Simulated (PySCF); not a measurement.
# 3-methyl-2-butanol: runs on many settings, part 2 of 2

PySCF 2.14.0. Atoms count from 0.

### Step 3. Nuclear shieldings: B97-D/pcSseg-1

Job settings and geometry (Å):

```
{"job": {"kind": "nmr", "xc": "B97-D", "basis": "pcSseg-1", "pop": true, "scf": {"damp": 0.1}}, "charge": 0, "multiplicity": 1}
C     -1.342685     1.373701    -0.201507
C     -0.503047     0.204943     0.313272
C     -1.268783    -1.104504     0.145292
C      0.855825     0.176187    -0.415688
C      1.745911    -0.977371     0.052082
O      1.531648     1.409173    -0.266725
H     -2.233503     1.503326     0.408628
H     -1.649869     1.189483    -1.228509
H     -0.764935     2.294333    -0.178725
H     -0.304709     0.361435     1.382261
H     -2.258741    -1.011139     0.586375
H     -1.385215    -1.340230    -0.910309
H     -0.758406    -1.930636     0.632676
H      0.685067     0.090274    -1.494395
H      1.804326    -0.996597     1.139561
H      1.365275    -1.931155    -0.298407
H      2.748184    -0.839722    -0.347157
H      1.724898     1.534818     0.669619
```

Method: GIAO B97-D/pcSseg-1 NMR shielding, non-relativistic, gas phase.

The program printed:

```text
damping 0.10 in the first 6 cycles
final grid: 131712 points
cycle   1  E = -272.5795176195  dE =  3.263e-01  |g| = 8.792e-01  |ddm| = 3.529e+00
cycle   2  E = -272.4310713210  dE =  1.484e-01  |g| = 1.236e+00  |ddm| = 1.971e+00
cycle   3  E = -272.1754382021  dE =  2.556e-01  |g| = 1.794e+00  |ddm| = 2.347e+00
cycle   4  E = -269.6079525819  dE =  2.567e+00  |g| = 3.175e+00  |ddm| = 1.177e+01
cycle   5  E = -262.6513427635  dE =  6.957e+00  |g| = 6.204e+00  |ddm| = 1.263e+01
cycle   6  E = -217.4986458635  dE =  4.515e+01  |g| = 9.790e+00  |ddm| = 3.211e+01
cycle   7  E = -131.4475196289  dE =  8.605e+01  |g| = 2.117e+01  |ddm| = 3.474e+01
cycle   8  E = -220.2414809935  dE = -8.879e+01  |g| = 1.145e+01  |ddm| = 1.649e+01
cycle   9  E = -254.1547813301  dE = -3.391e+01  |g| = 6.026e+00  |ddm| = 1.723e+01
cycle  10  E = -236.9337000264  dE =  1.722e+01  |g| = 9.201e+00  |ddm| = 2.292e+01
cycle  11  E = -272.4831379930  dE = -3.555e+01  |g| = 9.968e-01  |ddm| = 2.012e+01
cycle  12  E = -272.3384915520  dE =  1.446e-01  |g| = 1.354e+00  |ddm| = 2.506e+00
cycle  13  E = -272.7330009662  dE = -3.945e-01  |g| = 2.459e-01  |ddm| = 1.536e+00
cycle  14  E = -272.7448536864  dE = -1.185e-02  |g| = 1.307e-01  |ddm| = 3.028e-01
cycle  15  E = -272.7478322401  dE = -2.979e-03  |g| = 4.561e-02  |ddm| = 1.510e-01
cycle  16  E = -272.7482753577  dE = -4.431e-04  |g| = 1.308e-02  |ddm| = 5.576e-02
cycle  17  E = -272.7483128611  dE = -3.750e-05  |g| = 4.560e-03  |ddm| = 1.360e-02
cycle  18  E = -272.7483178025  dE = -4.941e-06  |g| = 8.098e-04  |ddm| = 4.428e-03
cycle  19  E = -272.7483179547  dE = -1.522e-07  |g| = 1.727e-04  |ddm| = 1.011e-03
cycle  20  E = -272.7483179613  dE = -6.626e-09  |g| = 5.678e-05  |ddm| = 2.047e-04
cycle  21  E = -272.7483179620  dE = -6.746e-10  |g| = 2.485e-05  |ddm| = 8.473e-05
converged SCF energy = -272.7483179620

GIAO shielding tensors (ppm)
atom      isotropic    diamagn.    paramagn.     s11        s22        s33       span
  0 C      158.968     246.935     -87.967    145.778    150.025    181.100     35.322
  1 C      135.430     248.422    -112.992    119.332    135.245    151.714     32.382
  2 C      159.830     248.325     -88.495    145.883    153.523    180.084     34.201
  3 C      101.840     245.985    -144.145     76.890     95.833    132.797     55.906
  4 C      155.683     248.189     -92.505    141.672    144.959    180.419     38.747
  5 O      251.021     389.928    -138.907    220.906    235.019    297.138     76.232
  6 H       30.967      30.245       0.722     27.167     28.541     37.193     10.026
  7 H       31.266      31.140       0.126     28.216     29.005     36.578      8.363
  8 H       29.606      30.648      -1.043     24.329     29.764     34.724     10.394
  9 H       30.911      34.430      -3.520     28.984     29.827     33.920      4.936
 10 H       30.814      30.626       0.189     26.622     28.848     36.973     10.351
 11 H       31.253      31.897      -0.644     28.320     29.084     36.354      8.034
 12 H       30.662      31.962      -1.300     25.907     29.976     36.103     10.197
 13 H       28.667      32.738      -4.071     26.952     28.184     30.865      3.913
 14 H       31.136      31.829      -0.693     28.088     29.864     35.455      7.367
 15 H       30.230      31.188      -0.959     25.474     29.640     35.575     10.101
 16 H       30.346      29.384       0.961     26.795     28.010     36.232      9.437
 17 H       32.366      34.093      -1.726     25.590     29.653     41.856     16.266
```

Run time: 36 s. Hardware: 1 thread of Arm Neoverse V2, shared host; peak memory 0.62 GiB.

Shifts follow as δ = σ(reference) − σ, with reference shieldings (ppm) from runs at the same level and on the same kind of geometry: 1H TMS 31.85, 13C TMS 181.8, 17O H2O 332.1. The references are single molecules in the gas phase, so shifts against H2O, NH3, PH3, H3PO4 or CFCl3 are not on the usual liquid scales and can be off by tens of ppm. Atoms listed in one row are averaged.

```csv
atoms,environment,σ (ppm),δ (ppm)
C3,sp3 CH bonded to O,101.8,79.9
C1,sp3 CH,135.4,46.3
C4,methyl carbon,155.7,26.1
C0,methyl carbon,159.0,22.8
C2,methyl carbon,159.8,21.9
H13,hydrogen on an sp3 CH bonded to O,28.67,3.18
"H14, H15, H16",hydrogen on a methyl carbon,30.57,1.28
"H6, H7, H8",hydrogen on a methyl carbon,30.61,1.24
"H10, H11, H12",hydrogen on a methyl carbon,30.91,0.94
H9,hydrogen on an sp3 CH,30.91,0.94
H17,hydrogen on an alcohol oxygen,32.37,-0.52
O5,alcohol oxygen,251.0,81.1
```

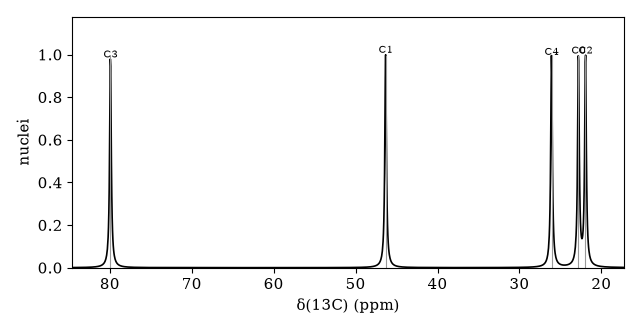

13C lines at the computed shifts, without couplings. Lines are broadened to a width of 0.23 ppm (Lorentzian).

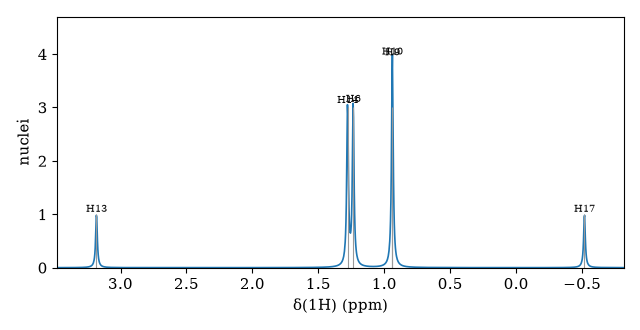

1H lines at the computed shifts, without couplings. Lines are broadened to a width of 0.01 ppm (Lorentzian).

The run also stored atomic charges by several schemes (e):

```csv
atoms,Mulliken,IAO,Hirshfeld,ESP fit
C0,-0.12,-0.41,-0.11,-0.43
C1,-0.33,-0.10,-0.02,0.30
C2,-0.14,-0.40,-0.10,-0.43
C3,0.07,0.10,0.05,0.42
C4,-0.15,-0.43,-0.11,-0.49
O5,-0.42,-0.55,-0.21,-0.64
```

ESP fit charges:

C0 -0.43; C1 0.30; C2 -0.43; C3 0.42; C4 -0.49; O5 -0.64; H6 0.10; H7 0.10; H8 0.09; H9 -0.04; H10 0.12; H11 0.08; H12 0.10; H13 0.02; H14 0.10; H15 0.11; H16 0.12; H17 0.37

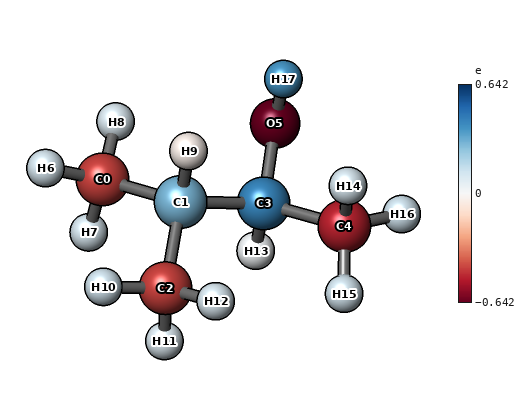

ESP fit charges, as colours on the atoms.

Mayer bond orders: C0–C1 1.05, C1–C2 1.04, C1–C3 0.97, C3–C4 1.05, C3–O5 0.93.

### Step 4. Excited states and response: PBE0/cc-pCVDZ

The job, as its differences from that of step 3:

```diff
@@ -1,2 +1,2 @@
-{"job": {"kind": "nmr", "xc": "B97-D", "basis": "pcSseg-1", "pop": true, "scf": {"damp": 0.1}}, "charge": 0, "multiplicity": 1}
+{"job": {"kind": "uv", "xc": "PBE0", "basis": "cc-pCVDZ", "nstates": 3, "ntriplets": 0, "tda": false, "scf": {"aux": "sto-3g", "max_cycle": 75}}, "charge": 0, "multiplicity": 1}
 C     -1.342685     1.373701    -0.201507
```

Method: PBE0/cc-pCVDZ.

The program printed:

```text
KeyError: 'Element h (Z=1) not found in basis cc-pCVDZ version 0'
```

Wall time 0.02 s (1 thread of Arm Neoverse V2, shared host).

Why it failed: The basis cc-pCVDZ has no functions for an element of the molecule, so the input was refused before any integral. The remedy is to choose a basis that covers all elements.

### Step 5. NMR shieldings: PBE0/pcSseg-1

The job, as its differences from that of step 4:

```diff
@@ -1,2 +1,2 @@
-{"job": {"kind": "uv", "xc": "PBE0", "basis": "cc-pCVDZ", "nstates": 3, "ntriplets": 0, "tda": false, "scf": {"aux": "sto-3g", "max_cycle": 75}}, "charge": 0, "multiplicity": 1}
+{"job": {"kind": "nmr", "xc": "PBE0", "basis": "pcSseg-1", "pop": false}, "charge": 0, "multiplicity": 1}
 C     -1.342685     1.373701    -0.201507
```

Method: GIAO PBE0/pcSseg-1 NMR shielding, non-relativistic, gas phase.

The program printed:

```text
coarse grid: 13960 points
cycle   1  E = -272.4784068244  dE =  4.685e-01  |g| = 6.838e-01  |ddm| = 3.444e+00
cycle   2  E = -272.4243986393  dE =  5.401e-02  |g| = 8.889e-01  |ddm| = 1.277e+00
cycle   3  E = -272.5742008411  dE = -1.498e-01  |g| = 8.756e-02  |ddm| = 7.983e-01
cycle   4  E = -272.5755487963  dE = -1.348e-03  |g| = 3.121e-02  |ddm| = 8.336e-02
cycle   5  E = -272.5757685261  dE = -2.197e-04  |g| = 4.523e-03  |ddm| = 3.011e-02
cycle   6  E = -272.5757723088  dE = -3.783e-06  |g| = 1.780e-03  |ddm| = 5.471e-03
final grid: 131712 points
cycle   7  E = -272.6244561070  dE = -4.755e-05  |g| = 1.124e-02  |ddm| = 3.243e-02
cycle   8  E = -272.6244345881  dE =  2.152e-05  |g| = 1.523e-02  |ddm| = 2.128e-02
cycle   9  E = -272.6244848622  dE = -5.027e-05  |g| = 1.284e-03  |ddm| = 1.242e-02
cycle  10  E = -272.6244851721  dE = -3.099e-07  |g| = 2.163e-04  |ddm| = 1.126e-03
cycle  11  E = -272.6244851811  dE = -8.930e-09  |g| = 5.488e-05  |ddm| = 2.430e-04
cycle  12  E = -272.6244851817  dE = -5.998e-10  |g| = 2.107e-05  |ddm| = 6.720e-05
converged SCF energy = -272.6244851817

GIAO shielding tensors (ppm)
atom      isotropic    diamagn.    paramagn.     s11        s22        s33       span
  0 C      164.991     247.311     -82.320    152.083    156.317    186.572     34.489
  1 C      143.103     247.968    -104.866    127.368    142.329    159.611     32.243
  2 C      165.792     248.649     -82.857    152.187    159.706    185.483     33.295
  3 C      109.593     245.434    -135.841     84.970    103.549    140.261     55.291
  4 C      161.494     248.421     -86.927    147.464    151.337    185.680     38.216
  5 O      261.262     390.323    -129.060    233.646    243.418    306.724     73.078
  6 H       30.857      30.184       0.673     26.698     28.250     37.625     10.927
  7 H       31.167      30.794       0.374     27.780     28.791     36.931      9.151
  8 H       29.564      30.344      -0.780     23.970     29.576     35.144     11.174
  9 H       30.863      34.064      -3.201     28.705     29.495     34.388      5.683
 10 H       30.733      30.557       0.175     26.233     28.584     37.380     11.146
 11 H       31.182      31.454      -0.272     27.945     28.876     36.726      8.781
 12 H       30.604      31.555      -0.951     25.504     29.802     36.505     11.000
 13 H       28.642      32.313      -3.671     26.770     27.968     31.188      4.418
 14 H       31.019      31.368      -0.349     27.723     29.566     35.768      8.045
 15 H       30.226      30.767      -0.540     25.229     29.506     35.944     10.715
 16 H       30.196      29.333       0.863     26.261     27.696     36.629     10.368
 17 H       32.153      33.933      -1.780     24.994     29.221     42.246     17.252
```

Wall time 15 s (1 thread of Arm Neoverse V2, shared host); peak memory 0.71 GiB.

Key values: δ C3 77.3, C1 43.8, C4 25.4, C0 21.9, H13 3.08, H14 1.24 ppm (means over like atoms).

### Step 6. Shielding tensors: OPBE/cc-pVDZ

The job, as its differences from that of step 5:

```diff
@@ -1,2 +1,2 @@
-{"job": {"kind": "nmr", "xc": "PBE0", "basis": "pcSseg-1", "pop": false}, "charge": 0, "multiplicity": 1}
+{"job": {"kind": "nmr", "xc": "OPBE", "basis": "cc-pVDZ", "pop": false, "scf": {"level_shift": 0.3}}, "charge": 0, "multiplicity": 1}
 C     -1.342685     1.373701    -0.201507
```

Level: GIAO OPBE/cc-pVDZ NMR shielding, non-relativistic, gas phase.

The program printed:

```text
final grid: 131712 points
cycle   1  E = -272.7876989654  dE =  2.793e-01  |g| = 6.544e-01  |ddm| = 7.235e+00
cycle   2  E = -272.8039441000  dE = -1.625e-02  |g| = 6.559e-01  |ddm| = 1.796e+00
cycle   3  E = -272.8755688705  dE = -7.162e-02  |g| = 1.467e-01  |ddm| = 6.318e-01
cycle   4  E = -272.8798758367  dE = -4.307e-03  |g| = 3.528e-02  |ddm| = 1.894e-01
cycle   5  E = -272.8801652711  dE = -2.894e-04  |g| = 4.064e-03  |ddm| = 5.950e-02
cycle   6  E = -272.8801723986  dE = -7.128e-06  |g| = 1.816e-03  |ddm| = 1.417e-02
cycle   7  E = -272.8801734698  dE = -1.071e-06  |g| = 6.899e-04  |ddm| = 5.234e-03
cycle   8  E = -272.8801736460  dE = -1.762e-07  |g| = 1.553e-04  |ddm| = 1.927e-03
cycle   9  E = -272.8801736666  dE = -2.068e-08  |g| = 6.945e-05  |ddm| = 7.386e-04
cycle  10  E = -272.8801736710  dE = -4.337e-09  |g| = 3.142e-05  |ddm| = 3.289e-04
cycle  11  E = -272.8801736719  dE = -9.209e-10  |g| = 1.588e-05  |ddm| = 1.537e-04
level shift removed, Fock matrix diagonalised once more
converged SCF energy = -272.8801736719

GIAO shielding tensors (ppm)
atom      isotropic    diamagn.    paramagn.     s11        s22        s33       span
  0 C      176.689     245.900     -69.211    164.835    169.211    196.021     31.186
  1 C      153.334     246.442     -93.108    141.077    149.881    169.042     27.965
  2 C      177.395     247.028     -69.633    164.858    171.647    195.679     30.821
  3 C      122.572     246.592    -124.020     96.806    118.668    152.241     55.435
  4 C      173.774     247.164     -73.390    160.818    164.383    196.120     35.302
  5 O      270.234     385.393    -115.159    244.047    259.051    307.603     63.557
  6 H       30.955      30.224       0.732     27.073     28.439     37.354     10.281
  7 H       31.216      31.231      -0.015     28.036     28.873     36.738      8.701
  8 H       29.701      30.809      -1.108     24.326     29.788     34.989     10.664
  9 H       30.671      34.486      -3.815     28.540     29.447     34.025      5.484
 10 H       30.791      30.565       0.227     26.443     28.847     37.085     10.643
 11 H       31.194      32.022      -0.828     28.164     28.931     36.486      8.322
 12 H       30.654      32.184      -1.529     25.785     29.963     36.216     10.431
 13 H       28.493      33.241      -4.749     26.765     27.823     30.890      4.125
 14 H       31.111      32.050      -0.939     27.935     29.838     35.559      7.624
 15 H       30.239      31.466      -1.227     25.378     29.691     35.647     10.269
 16 H       30.443      29.270       1.173     26.846     28.042     36.442      9.595
 17 H       32.821      34.366      -1.545     26.067     30.060     42.335     16.268
```

Wall time 21 s (1 thread of Arm Neoverse V2, shared host); peak memory 0.63 GiB.

This run: δ C3 75.5, C1 44.7, C4 24.3, C0 21.4, H13 3.21, H14 1.10 ppm (means over like atoms).

### Step 7. Side by side: NMR shifts

Shifts (ppm) of some atoms, chosen among heavy atoms and hydrogens apart, with basis size and wall time:

```csv
run,C3,C1,C4,C0,H9,H17,O5,functions,time
B97-D/pcSseg-1,79.9,46.3,26.1,22.8,0.94,-0.52,81.1,162,36 s
PBE0/pcSseg-1,77.3,43.8,25.4,21.9,0.85,-0.44,74.8,162,15 s
OPBE/cc-pVDZ,75.5,44.7,24.3,21.4,1.03,-1.12,71.2,144,21 s
```

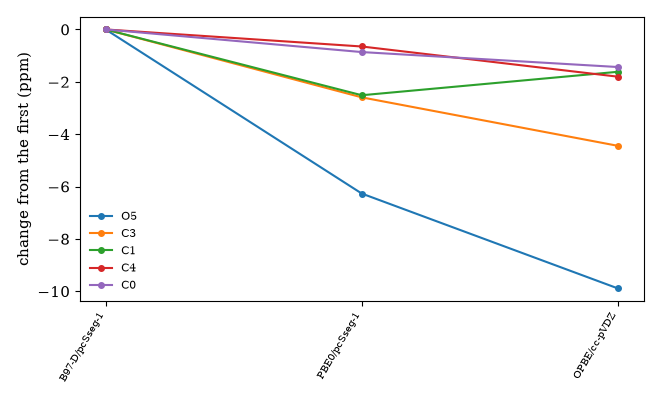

How five of the tabulated atoms move from run to run.

### Step 8. What came out

What follows sums up all 2 parts.

| quantity | value |
| --- | --- |
| 13C shifts against TMS (B97-D/pcSseg-1) | 79.9, 46.3, 26.1, 22.8, 21.9 ppm |
| 1H shifts against TMS (B97-D/pcSseg-1, means over atoms taken as alike) | 3.18, 1.28, 1.24, 0.94, 0.94, -0.52 ppm |
| 17O shifts against H2O (B97-D/pcSseg-1) | 81.1 ppm |
| range of the shift of O5 | 71.2 to 81.1 ppm |
| property runs in this session | 5, of which 1 failed and 1 gave unsound results |

Single values in the summary come from the first run of each kind that ended normally (B97-D/pcSseg-1), which need not be the best level. C3 (sp3 CH bonded to O) lies farthest downfield among carbon, at 79.9 ppm; deshielded by the electronegative neighbour. The most deshielded hydrogen is H13 (hydrogen on an sp3 CH bonded to O), at 3.18 ppm: its carbon carries O, an electronegative neighbour. At B97-D/pcSseg-1: The widest tensor belongs to O5: span 76 ppm, with a paramagnetic part of -139 ppm. Across the 3 runs the shift of O5 moves most, between 71.2 (OPBE/cc-pVDZ) and 81.1 ppm (B97-D/pcSseg-1).
